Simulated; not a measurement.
## 1T-CrSSe under Ta2NS2 MXene, AA': dipole of the cell against applied field, fitted and tested on a withheld row

System: 1T-CrSSe under Ta2NS2 MXene, AA', 1 Se, 1 Cr, 3 S, 2 Ta and 1 N in the cell. Cell as run: a = 3.297, b = 3.297, c = 29.267 Å, angles 90.0, 90.0, 120.0°, 8 atoms. From the study “Stack of 1T-CrSSe under Ta2NS2 MXene, upper layer turned by 180° in a perpendicular field”.

Method: plane-wave DFT, PBE+U-D3(BJ), built-in PAW; response to a field along the normal, atoms held. The program's warnings: filled band counts differ across k points, stability check not made and xc potential rough in thin density. There is no gap over 0.03 eV, with or without the field. Spin-orbit coupling is left out, which matters for the bands of elements this heavy.

The table, with one value held back:

```
applied field (V/Å)  dipole of the cell (e·Å)
               -0.3                   -0.1762
               -0.1                   -0.0376
                  0                         ?
                0.1                    0.1010
                0.5                    0.3784
```

Q: What dipole of the cell should the row at applied field = 0 V/Å hold? Fit a suitable law to the other rows.

**Law.** In a weak field the induced dipole is proportional to the field, so the points should lie on a straight line whose intercept is the permanent dipole. In symbols, p = c0 + c1 F, with dipole of the cell in e·Å.

**Fit.** Least squares on 4 rows: the means are 0.05 for F and 0.0664 for the value; the sums about the means are Sxx = 0.35 and Sxy = 0.24264. So c1 = Sxy/Sxx = 0.693257 and c0 = 0.0664 − c1 × 0.05 = 0.031737.

```
applied field (V/Å)  computed       fit  computed − fit
               -0.3   -0.1762  -0.17624         0.00004
               -0.1   -0.0376  -0.03759        -0.00001
                0.1    0.1010   0.10106        -0.00006
                0.5    0.3784   0.37837         0.00003
```

The slope, 0.693 e Å²/V, is the response of the cell; times 14.40 eV Å it is a polarisability volume α of 9.98 Å³. Over the cell's area of 9.412 Å², 4πα/A = 13.3 Å, which in a slab model is d (1 − 1/ε).

**Prediction.** At applied field = 0 V/Å the law predicts 0.03174 e·Å. The computed value is 0.0317 e·Å, within one unit of its last digit of the prediction. The row lies between fitted rows, so this is an interpolation. The miss is of the size of the rounding of the printed values.

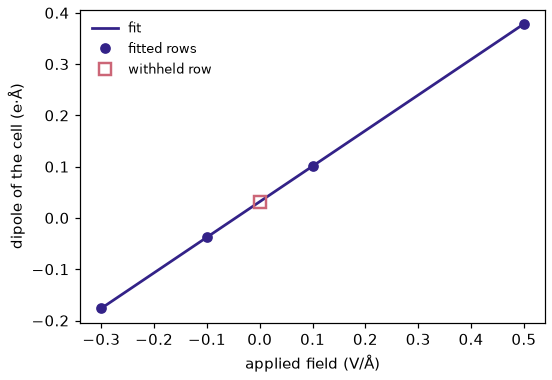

The rows, the fitted law and the withheld row.

Wall times in the study that this comes from, which may hold more runs than are used here (PBE+U-D3(BJ), spin-polarised, Ta2CrSeS3N, 8 atoms, k-mesh 18×18×1, cutoff 420 eV), all on 4 threads of Intel Xeon Gold 6455B (Sapphire Rapids), shared host:

| run | runs | wall time |
| --- | --- | --- |
| SCF, bands and DOS | 2 | 58 to 59 s each |
| SCF and bands | 3 | 44 to 54 s each |

[Logs are printed without paths, hosts, clocks, repeated set-up lines and the standing remarks that a program may print on its own settings, such as how far it seeks lower states.]

[Hosts, paths, dates, database ids (printed as entryN), source tags and the programs' standing remarks are cut or masked in the printed files.]

[Maps of the electrostatic potential energy from the program leave out the sawtooth potential of an applied field or a dipole correction, so their vacuum need not be flat; planar profiles and work functions include it.]
